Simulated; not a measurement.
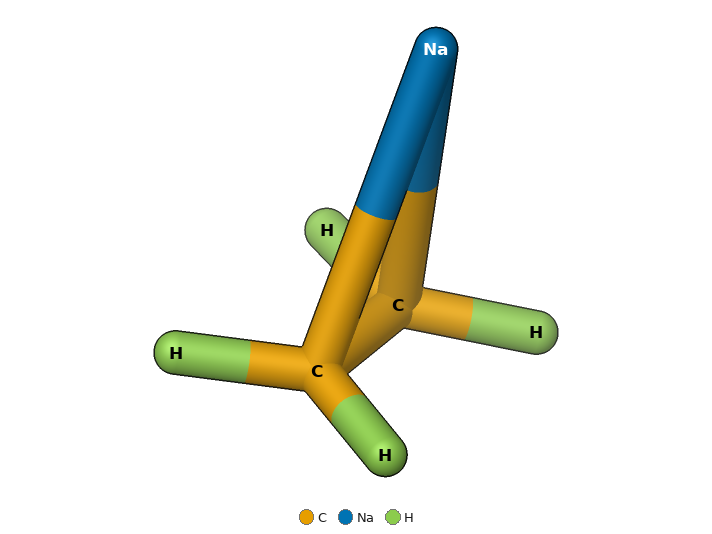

The species has charge +1 and is a spin singlet. Computed geometry: PBE0-D4/def2-TZVP optimisation. No frequency run is at hand to confirm it as a minimum. Method: RKS PBE0-D4/def2-TZVPP.

> What is the HOMO energy (Kohn–Sham orbital)?

−13.29 eV.

> What is the LUMO energy (Kohn–Sham orbital)?

−5.71 eV.

> Estimate the dispersion correction.

−5.8 kJ/mol.

Time and hardware: the PBE0-D4/def2-TZVPP run behind this (7 atoms in its input) took 0.75 s of wall time on 2 threads of AMD EPYC 9R45. The host was shared, so the time is rough. The program was a development build.
